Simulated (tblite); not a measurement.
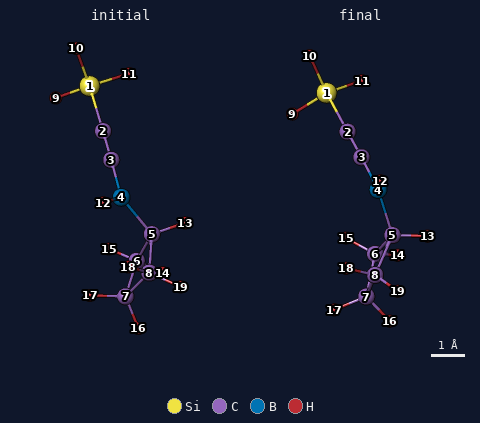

The structure of C₆H₁₁BSi before (left) and after (right) a relaxation, at one scale.

A ball-and-stick model, seen from a free direction.

Level of theory: tblite, GFN2-xTB geometry optimisation, gas phase. 

Q: Describe what moved and what it gained.

A: The atom that moves furthest after the best rigid fit is H12 (1.38 Å). By element the largest moves are H 1.38 Å, B 0.61 Å, C 0.45 Å, Si 0.24 Å. Among the contacts that change: C5–C8 1.506 → 1.550 Å, C3–B4 1.543 → 1.499 Å, C5–C6 1.501 → 1.545 Å, C7–H17 1.128 → 1.089 Å. Bond angles that change, for instance: C7–C6–H14 107.8° → 116.0°, B4–C5–C8 111.6° → 118.5°, H16–C7–H17 114.6° → 108.7°. Among other motions, torsion angles change about B4–C5 by about 45°, C5–C6 by about 30°, C6–C7 by about 30°. The energy falls by 0.433 eV in 149 geometry steps.

Cost: the GFN2-xTB geometry optimisation behind this (19 atoms in its input) took 0.85 s of wall time on one thread of Arm Neoverse V2, with a peak memory of 0.18 GiB. The host was shared with other jobs.
